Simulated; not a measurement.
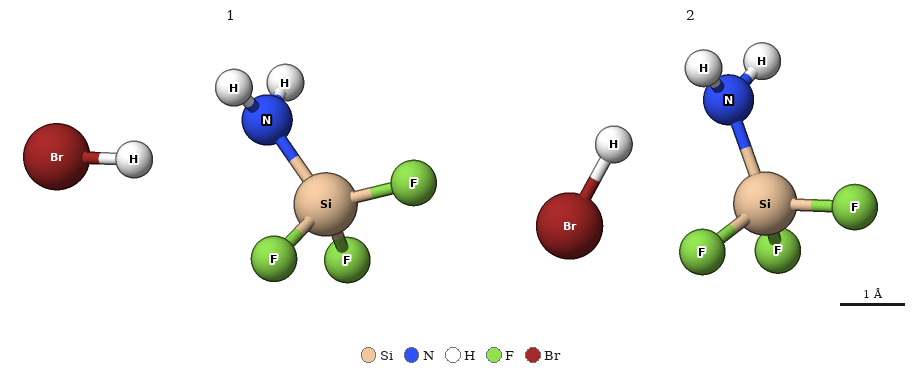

Two geometries of SiNH₃BrF₃, drawn at one scale. One is the start of a relaxation, the other its converged end. The picture is a ball-and-stick view, seen at a tilt.

Computed with an electronic-structure code, RHF/def2-SVP. (no spin polarisation; force threshold 0.03 eV/Å; at most 50 steps)

**Which of the two is the end point?**

Structure 1 is the relaxed one. The run was meant to prepare an end point of a later path (reaction) calculation, from a guessed geometry; whether the relaxed structure still is that end point isn't judged here. The atom that moves furthest after the best rigid fit is the Br atom (1.49 Å). Largest moves by element: Br 1.49 Å, F 0.58 Å, H 0.46 Å, Si 0.37 Å, N 0.32 Å. Near-neighbour distances that change, for instance: Br–Si 3.528 → 4.940 Å, N–Si 1.760 → 1.684 Å, Br–H 1.485 → 1.411 Å, F–Si 1.575 → 1.581 Å. Bond angles that change, for instance: Si–N–H 118.0° → 120.3°, F–Si–F 112.3° → 110.0°. The energy falls by 7.60 kcal/mol in 14 accepted moves (15 points after the start). The largest force component goes from 1.9 to 0.015 eV/Å. The line search rejected the trial step at point 6 of the run, counted from 0.

Limits of the set-up: the start holds two separate molecules, 2.3 Å apart at their closest, whose relative position is a soft coordinate and is computed without a dispersion correction; Hartree-Fock leaves out electron correlation.

The run behind this (9 atoms in its input) needed 42 s of wall time on 2 threads of Arm Neoverse V1, with a peak memory of 0.29 GiB. Launch command: `dft run input.yaml --threads 2 --pin off --max-ram 3072MiB --backend cpu --events-out ev --progress --plain --runs-dir out`. The host was shared, and the program was a development build.
